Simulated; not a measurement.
## Geometry relaxation, with input and output: Ti

The run: geometry relaxation of Ti (Fm-3m, 1 atom in the cell). Method and program: DFT, LDA, PAW with the program's default frozen-core files, scalar-relativistic, no spin polarisation.

The structure was built on a prototype by a generator; it need not be a known phase. It belongs to a series of runs on one base structure; here: cell relaxed at zero pressure. Figures and captions count atoms from 1; the log counts them from 0 in places.

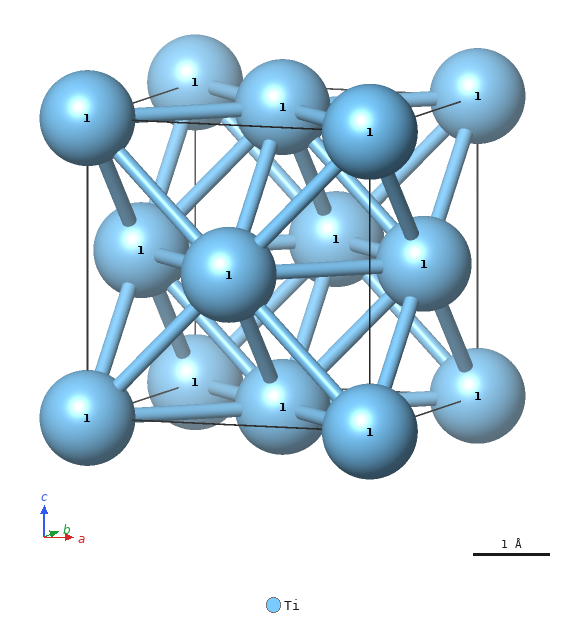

Figure 1. The input geometry (ball-and-stick view of the cell 4 times as large as that of the calculation, set on its symmetry axes, seen slightly off an axis; atoms are numbered from 1 in the order of the input). An atom can appear more than once, as a periodic image.

**The input**
```yaml
crystal:
  lattice:
    - [0.0, 2.0046972924, 2.0046972924]
    - [2.0046972924, 0.0, 2.0046972924]
    - [2.0046972924, 2.0046972924, 0.0]
  atoms:
    - { symbol: Ti, position: [0.0, 0.0, 0.0] }
kpoints:
  mp_grid: { grid: [17, 17, 17] }
scf:
  occupations: { method: fermi_dirac, width: 0.05 }
hamiltonian:
  xc: lda
  pseudopotentials: { kind: paw }
output:
  forces: true
  stress: true
  write_density: true
  write_potential: true
  elf: true
  volumetric_format: npy
relax:
  f_tol: 0.005
  max_steps: 40
  cell: {}
```

Hardware: 1 thread of Arm Neoverse V2, 112 GiB of memory available, shared host.

Launch command:
```bash
dft run input.yaml --threads 1 --pin off --max-ram 3584MiB --backend cpu --events-out ev --progress --plain --runs-dir out
```

**What the program printed**
```
Engine: dft, aarch64-unknown-linux-gnu
Pseudopotentials: kind: paw
Pseudopotential: Ti, paw, valence charge 12, recommended cutoff 420 eV (normal), Ti.paw
Functional definition: SPW92
  exchange = slater_x
  correlation = pw_c
Crystal: 1 atoms, lattice volume = 16.113 Å³
Basis set: ecut = 420 eV, 331 PW (Γ)
Bands: 10, of which v1, the nominal top of the filled ones, is band 6 counted from 1 (5 counted from 0)
Symmetry: 48 space group operations
Space group: Fm-3m (ITA 225), of the structure as read, at distance tolerance 2.5e-5 Å
k-points: 165 of 4913
Non-local potential: Ti, projectors of the file, l = 0: 3, l = 1: 2, l = 2: 3, l = 3: 1
PAW form: soft (Blöchl's): semilocal exchange-correlation on the pseudo side does not see the compensation charge
PAW frozen core: Ti, regenerated for the run's functional, and the local potential with it (the file was generated under x = pbe(κ = 0.804, μ = 0.2195149727645171), c = pbe(β = 0.06672455060314922))
PAW one-centre angular grid: Ti, 590 points (default); XC on 64 Gauss nodes
Initial density: superposition of atomic densities (neutral atoms: chi_scale 0, normalization atom), corrected by the library's trained network
Initial wavefunctions: pseudopotential atomic-orbital guess
Functional: x = slater, c = lda
SCF iter   1: F=—  HF=-2450.257227 eV  |F-HF|=—  |Δ(HF+E_count)|=         —  Δρ=5.91e-3  dr2=1.97e-3  ethr=1.77e-3  ⟨swp⟩=4.4  Hψ=8777  notcnv=0
preconditioner: auto → none  [metal: Δε(μ)=0.010 eV  Ē_g=4.419 eV  σ=0.050 eV  W_gap=0.05  n_scr=0 (ndim 8)  ℏωp=18.5 eV  f_vac=0.000  D(μ)=1.54/eV (n_scr^D=14)]
SCF iter   2: F=—  HF=-2450.256913 eV  |F-HF|=—  |Δ(HF+E_count)|=   3.14e-4  Δρ=2.51e-3  dr2=3.84e-4  ethr=1.64e-5  ⟨swp⟩=2.4  Hψ=3718  notcnv=0
SCF iter   3: F=—  HF=-2450.256966 eV  |F-HF|=—  |Δ(HF+E_count)|=   5.34e-5  Δρ=1.02e-3  dr2=8.92e-5  ethr=3.20e-6  ⟨swp⟩=2.0  Hψ=1941  notcnv=0
SCF iter   4: F=—  HF=-2450.256944 eV  |F-HF|=—  |Δ(HF+E_count)|=   2.29e-5  Δρ=4.82e-5  dr2=1.05e-7  ethr=7.43e-7  ⟨swp⟩=2.9  Hψ=2673  notcnv=0
iter 5 did not close the SCF: its close was put off for the readings that it lacked (scf_convergence_deferred on its scf_iter line)
SCF iter   5: F=-2450.256944 eV  HF=-2450.256944 eV  |F-HF|=2.34e-9  |Δ(HF+E_count)|=   9.30e-9  Δρ=5.79e-6  dr2=3.66e-9  ethr=8.78e-10  ⟨swp⟩=3.0  Hψ=2756  notcnv=0
SCF iter   6: F=-2450.256944 eV  HF=-2450.256944 eV  |F-HF|=6.37e-12  |Δ(HF+E_count)|=   1.16e-9  Δρ=5.13e-7  dr2=8.81e-12  ethr=3.05e-11  ⟨swp⟩=4.0  Hψ=7022  notcnv=0
SCF 1 converged in 6 iterations: F = -2450.256944 eV  dr2 = 8.81e-12
  greatest PAW one-centre occupation: 0.999 electrons in one spin orbital (limit 2), on the Ti atom at site 0 (counted from 0), in its partial waves of l = 0
relax step   1: F+E_penalty+E_count = -2450.25694360 eV  Δ(F+E_penalty+E_count) = +0.000e0 eV  max|allowed force component| = 0.000e0 eV/Å  Δτ_max = 0.0000 Å  P = -0.690 GPa  Ω = 16.113 Å³  (6 SCF iters, accepted)
Crystal: 1 atoms, lattice volume = 15.968 Å³
Initial density: handed on by an earlier stage of this run
Initial wavefunctions: those handed on with the density
iter 1 solved again at ethr=6.70e-8 eV; its pass at ethr=3.10e-3 eV (dr2=8.04e-6 eV) is discarded
SCF iter   1: F=—  HF=-2450.257103 eV  |F-HF|=—  |Δ(HF+E_count)|=         —  Δρ=2.62e-4  dr2=1.05e-5  ethr=6.70e-8  ⟨swp⟩=2.0  Hψ=11193  notcnv=0
preconditioner: auto → none  [metal: Δε(μ)=0.007 eV  Ē_g=4.451 eV  σ=0.050 eV  W_gap=0.04  n_scr=0 (ndim 8)  ℏωp=18.6 eV  f_vac=0.000  D(μ)=1.52/eV (n_scr^D=14)]
SCF iter   2: F=—  HF=-2450.257104 eV  |F-HF|=—  |Δ(HF+E_count)|=   8.85e-7  Δρ=1.44e-4  dr2=1.46e-6  ethr=6.70e-8  ⟨swp⟩=2.2  Hψ=2456  notcnv=0
SCF iter   3: F=—  HF=-2450.257104 eV  |F-HF|=—  |Δ(HF+E_count)|=   9.32e-7  Δρ=4.54e-5  dr2=1.04e-7  ethr=1.22e-8  ⟨swp⟩=2.0  Hψ=2373  notcnv=0
SCF iter   4: F=-2450.257105 eV  HF=-2450.257105 eV  |F-HF|=2.04e-8  |Δ(HF+E_count)|=   5.55e-7  Δρ=1.05e-5  dr2=6.36e-9  ethr=8.33e-10  ⟨swp⟩=7.1  Hψ=7054  notcnv=0
SCF 2 converged in 4 iterations: F = -2450.257105 eV  dr2 = 6.36e-9
relax step   2: F+E_penalty+E_count = -2450.25710503 eV  Δ(F+E_penalty+E_count) = -1.614e-4 eV  max|allowed force component| = 0.000e0 eV/Å  Δτ_max = 0.0000 Å  P = +0.414 GPa  Ω = 15.968 Å³  energy of the carried Pulay correction = +3.313e-5 eV  (4 SCF iters, dr2 threshold 1.00e-7 eV, accepted)
Crystal: 1 atoms, lattice volume = 16.022 Å³
iter 1 solved again at ethr=9.02e-9 eV; its pass at ethr=3.10e-3 eV (dr2=1.08e-6 eV) is discarded
SCF iter   1: F=—  HF=-2450.257161 eV  |F-HF|=—  |Δ(HF+E_count)|=         —  Δρ=9.68e-5  dr2=1.52e-6  ethr=9.02e-9  ⟨swp⟩=2.0  Hψ=10845  notcnv=0
preconditioner: auto → none  [metal: Δε(μ)=0.009 eV  Ē_g=4.434 eV  σ=0.050 eV  W_gap=0.04  n_scr=0 (ndim 8)  ℏωp=18.6 eV  f_vac=0.000  D(μ)=1.53/eV (n_scr^D=14)]
SCF iter   2: F=—  HF=-2450.257161 eV  |F-HF|=—  |Δ(HF+E_count)|=   7.22e-8  Δρ=5.03e-5  dr2=1.87e-7  ethr=9.02e-9  ⟨swp⟩=2.4  Hψ=2652  notcnv=0
SCF iter   3: F=-2450.257162 eV  HF=-2450.257161 eV  |F-HF|=6.23e-8  |Δ(HF+E_count)|=   7.16e-8  Δρ=1.70e-5  dr2=1.43e-8  ethr=8.33e-10  ⟨swp⟩=6.8  Hψ=7377  notcnv=0
SCF 3 converged in 3 iterations: F = -2450.257162 eV  dr2 = 1.43e-8
relax step   3: F+E_penalty+E_count = -2450.25716151 eV  Δ(F+E_penalty+E_count) = -5.649e-5 eV  max|allowed force component| = 0.000e0 eV/Å  Δτ_max = 0.0000 Å  P = -0.004 GPa  Ω = 16.022 Å³  energy of the carried Pulay correction = +2.075e-5 eV  (3 SCF iters, dr2 threshold 1.00e-7 eV, accepted)
Initial wavefunctions: pseudopotential atomic-orbital guess (no wavefunctions were taken with the density)
iter 1 solved again at ethr=3.32e-9 eV; its pass at ethr=3.10e-3 eV (dr2=3.99e-7 eV) is discarded
SCF iter   1: F=—  HF=-2450.257144 eV  |F-HF|=—  |Δ(HF+E_count)|=         —  Δρ=1.81e-5  dr2=1.50e-8  ethr=3.32e-9  ⟨swp⟩=3.1  Hψ=13502  notcnv=0
preconditioner: auto → none  [metal: Δε(μ)=0.009 eV  Ē_g=4.434 eV  σ=0.050 eV  W_gap=0.05  n_scr=0 (ndim 8)  ℏωp=18.6 eV  f_vac=0.000  D(μ)=1.53/eV (n_scr^D=14)]
SCF iter   2: F=—  HF=-2450.257144 eV  |F-HF|=—  |Δ(HF+E_count)|=   3.15e-8  Δρ=8.46e-6  dr2=3.13e-9  ethr=1.25e-10  ⟨swp⟩=2.0  Hψ=1937  notcnv=0
SCF iter   3: F=—  HF=-2450.257144 eV  |F-HF|=—  |Δ(HF+E_count)|=   1.38e-8  Δρ=1.17e-6  dr2=1.58e-10  ethr=2.61e-11  ⟨swp⟩=2.0  Hψ=2494  notcnv=0
SCF iter   4: F=—  HF=-2450.257144 eV  |F-HF|=—  |Δ(HF+E_count)|=  5.23e-11  Δρ=8.05e-7  dr2=9.66e-11  ethr=1.32e-12  ⟨swp⟩=2.0  Hψ=2691  notcnv=0
SCF iter   5: F=-2450.257144 eV  HF=-2450.257144 eV  |F-HF|=5.46e-12  |Δ(HF+E_count)|=  2.73e-11  Δρ=2.28e-7  dr2=7.74e-12  ethr=1.00e-12  ⟨swp⟩=3.3  Hψ=6286  notcnv=0
SCF 4 converged in 5 iterations: F = -2450.257144 eV  dr2 = 7.74e-12
relax step   4: F+E_penalty+E_count = -2450.25714359 eV  Δ(F+E_penalty+E_count) = +1.793e-5 eV  max|allowed force component| = 0.000e0 eV/Å  Δτ_max = 0.0000 Å  P = -0.006 GPa  Ω = 16.022 Å³  stress off target by 6.06e-3 GPa  SCF on the basis re-selected at this cell (its energy is not comparable with the rows above)  (5 SCF iters)
```

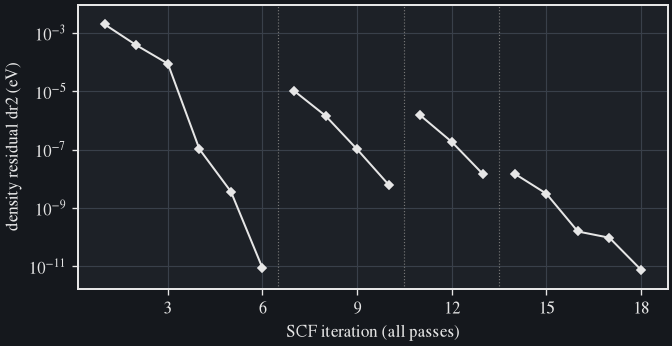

Figure 2. Convergence of the self-consistent field: density residual dr2 against the SCF iteration. The dotted lines part the SCF passes of the relaxation: geometry steps, rejected trials and re-solves on a re-selected basis. The passes take 6, 4, 3 and 5 iterations.

```
basis re-selected at this cell: Δ(F+E_penalty+E_count) = +1.793e-5 eV, ΔP = -0.002 GPa vs the last step (what re-selecting the basis moved, of the pressure what is left beyond the Pulay correction that the steps carried, after the strain that the cell walked since its last selection, with what the two solves' SCF thresholds leave and, on support functions, any second-order correction that the steps lacked; it is no measure of the basis error at this ecutwfc). This SCF's stress stands 6.06e-3 GPa from its target on what of the cell is left free (relax.cell.stress_tol is 5.00e-2 GPa) and its largest allowed force component is 0.00e0 eV/Å (relax.f_tol is 5.00e-3 eV/Å): within both
SCF converged after 5 iterations
Free energy (F): -2450.257144 eV
Harris-Foulkes:  -2450.257144 eV  (|F-HF|=5.46e-12)
Internal energy: -2450.244353 eV  (E = F + TS)
E sigma→0 (E₀):  -2450.250748 eV
Entropy (-TS):   -0.012791 eV (-12.791 meV/atom)
Fermi energy:    14.277571 eV
--- Per-component energies (eV) ---
  E_band       = -141.412767
  E_kinetic    = 274.455636
  E_local      = -772.444383  (includes V_loc(G=0)·N_el)
  E_nonlocal   = 12.399960
  E_hartree    = 319.414199
  E_xc         = -97.193342
  E_vxc        = -122.338798  (∫ρ·V_xc dr)
  E_paw        = -999.383831  (= ΣΔE_a)
  E_vpaw       = -172.313808  (= ΣTr[D̂ρ^β])
  E_aug_tail   = 0.000127  (compensation charges beyond the density's cutoff)
  E_ewald      = -1187.818668
  E_core_change = 0.325950  (= ΣΔE_core)
  E_smearing   = -0.012791  (= −TS)
  E_closure    = -0.000000  (closes the sum)
  Σ components = -2450.257144   (vs F -2450.257144, Δ=0.00e0)
--- Forces (eV/Å), atoms counted from 1 ---
  atom   1  Ti    -0.00000000    -0.00000000    -0.00000000
  max |Σ_I F_I| component: 1.54e-32 eV/Å
--- Stress (GPa, compression-positive) ---
       -0.006060       0.000000      -0.000000
        0.000000      -0.006060       0.000000
       -0.000000       0.000000      -0.006060
  P = ⅓ Tr σ = -0.0061 GPa (-0.061 kbar)
--- Band table (eV; the first three rows and the last of 165) ---
  k-point 0: bands = ["-41.7022", "-17.7608", "-17.7608", "-17.7608", "8.0948", "15.1628", "15.1628", "15.1628", "16.9641", "16.9641"]
  k-point 1: bands = ["-41.6962", "-17.7925", "-17.7647", "-17.7647", "8.2160", "15.0857", "15.2085", "15.2085", "16.9336", "16.9336"]
  k-point 2: bands = ["-41.6791", "-17.8825", "-17.7757", "-17.7757", "8.5687", "14.8795", "15.3245", "15.3245", "16.8685", "16.8685"]
  k-point 164: bands = ["-41.4657", "-18.3657", "-18.3095", "-18.0793", "12.5609", "13.6957", "14.0083", "16.5714", "18.4798", "22.8500"]
--- Relaxed structure (3 steps of the walk, 3 accepted, 1 SCFs on fresh bases) ---
  F+E_penalty+E_count = -2450.25714359 eV   max|allowed force component| = 0.000e0 eV/Å   (the final SCF, on the basis selected at the relaxed cell)
  cell:  # Å, volume = 16.0222 Å³
    - [-8.638247899518304e-35, 2.0009232444714162, 2.0009232444714162]
    - [2.0009232444714162, 2.099850583869081e-34, 2.0009232444714162]
    - [2.0009232444714162, 2.0009232444714162, 2.159561974879576e-34]
  atoms:
    - { symbol: Ti, position: [0.0, 0.0, 0.0] }
```

**File rho_z.tsv**
```
# z_ang	rho[e/angstrom^3]
# format = dft-planar-average/11
# lattice	-0.000000000	2.000923244	2.000923244
# lattice	2.000923244	0.000000000	2.000923244
# lattice	2.000923244	2.000923244	0.000000000
# sites	1
# site	22	0.000000000	0.000000000	0.000000000
0.000000	1.625834e0
0.141487	1.563553e0
0.282973	1.384697e0
0.424460	1.119605e0
0.565947	8.250140e-1
0.707433	5.657903e-1
0.848920	3.837983e-1
0.990406	2.817051e-1
1.131893	2.342581e-1
1.273380	2.141573e-1
1.414866	2.082544e-1
1.556353	2.141573e-1
1.697840	2.342581e-1
1.839326	2.817051e-1
1.980813	3.837983e-1
2.122300	5.657903e-1
2.263786	8.250140e-1
2.405273	1.119605e0
2.546760	1.384697e0
2.688246	1.563553e0
```

**File v_z.tsv**
```
# z_ang	v_es[eV]	v_tot[eV]
# format = dft-planar-average/11
# xc	lda
# density_cutoff_ev	1680
# datasets	Ti=:simpson_from_first_knot:soft:shift=-1856575
# lattice	-0.000000000	2.000923244	2.000923244
# lattice	2.000923244	0.000000000	2.000923244
# lattice	2.000923244	2.000923244	0.000000000
# sites	1
# site	22	0.000000000	0.000000000	0.000000000
0.000000	5.894791e-1	-1.304347e1
0.141487	8.473643e-1	-1.269882e1
0.282973	1.614205e0	-1.167142e1
0.424460	2.871261e0	-9.987269e0
0.565947	4.578134e0	-7.716257e0
0.707433	6.635246e0	-5.017912e0
0.848920	8.855810e0	-2.163911e0
0.990406	1.096571e1	4.851734e-1
1.131893	1.262639e1	2.533358e0
1.273380	1.356695e1	3.695695e0
1.414866	1.383609e1	4.035252e0
1.556353	1.356695e1	3.695695e0
1.697840	1.262639e1	2.533358e0
1.839326	1.096571e1	4.851734e-1
1.980813	8.855810e0	-2.163911e0
2.122300	6.635246e0	-5.017912e0
2.263786	4.578134e0	-7.716257e0
2.405273	2.871261e0	-9.987269e0
2.546760	1.614205e0	-1.167142e1
2.688246	8.473643e-1	-1.269882e1
```

**Trajectory as extended XYZ (Å, eV, eV/Å), 4 frames, from step=1 to step=4**
```
1
Lattice="0.0000 2.0047 2.0047 2.0047 0.0000 2.0047 2.0047 2.0047 0.0000" Properties=species:S:1:pos:R:3:forces:R:3 step=1 energy=-2450.25694 pressure_GPa=-0.69
Ti    0.0000    0.0000    0.0000    0.0000   0.0000   0.0000
1
Lattice="0.0000 1.9987 1.9987 1.9987 0.0000 1.9987 1.9987 1.9987 0.0000" Properties=species:S:1:pos:R:3:forces:R:3 step=2 energy=-2450.25711 pressure_GPa=0.41
Ti    0.0000    0.0000    0.0000    0.0000   0.0000   0.0000
1
Lattice="0.0000 2.0009 2.0009 2.0009 0.0000 2.0009 2.0009 2.0009 0.0000" Properties=species:S:1:pos:R:3:forces:R:3 step=3 energy=-2450.25716 pressure_GPa=-0.00
Ti    0.0000    0.0000    0.0000    0.0000   0.0000   0.0000
1
Lattice="0.0000 2.0009 2.0009 2.0009 0.0000 2.0009 2.0009 2.0009 0.0000" Properties=species:S:1:pos:R:3:forces:R:3 step=4 energy=-2450.25714 pressure_GPa=-0.01
Ti    0.0000    0.0000    0.0000    0.0000   0.0000   0.0000
```

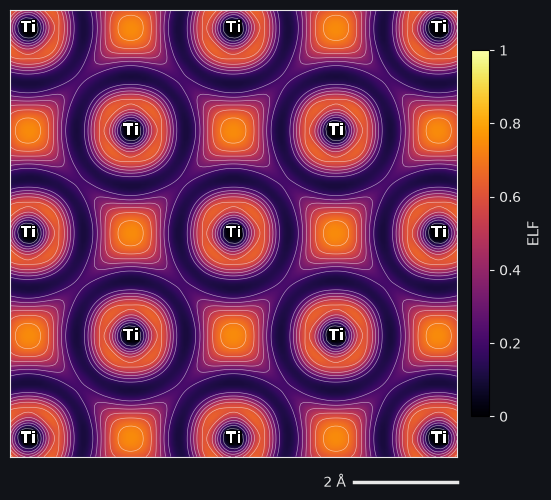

Figure 3. ELF on the (001) plane of the conventional cell. The section cuts through Ti sites. Ti–Ti (2.83 Å): the ELF is about 0.20 at the midpoint; no localised pair between them.  The strong features right at Ti lie inside the PAW spheres (semicore, d or f shells) and say nothing about bonding. The fields are those of the smooth PAW valence density.

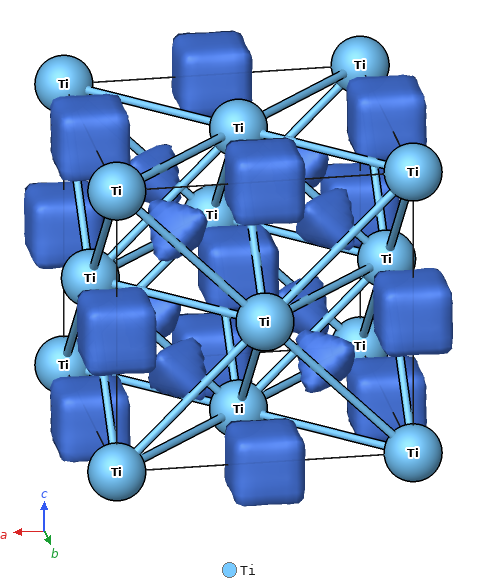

Figure 4. Isosurface of the ELF at 0.5 (blue), seen at an oblique angle. Only the valence region is drawn (cores and ρ < 0.01 e/Å³ removed). Sticks mark near contacts. The outline is the cell set on symmetry axes. Values along the shortest contacts: Ti–Ti (2.83 Å): the ELF is about 0.20 at the midpoint; no localised pair between them.

**Summary**

- outcome: converged
- space group (tolerance 0.01 Å): Fm-3m (225)
- electrons treated: 12
- free energy: −2450.2571 eV
- Fermi energy: 14.278 eV
- pressure: −0.01 GPa
- final volume: 16.02 Å³
- largest force (length of the vector) at the end: under 0.001 eV/Å
- final cell: a = 2.830 Å, b = 2.830 Å, c = 2.830 Å, α = 60.00°, β = 60.00°, γ = 60.00°
- wall time: 4.9 s
- peak memory: 0.31 GiB
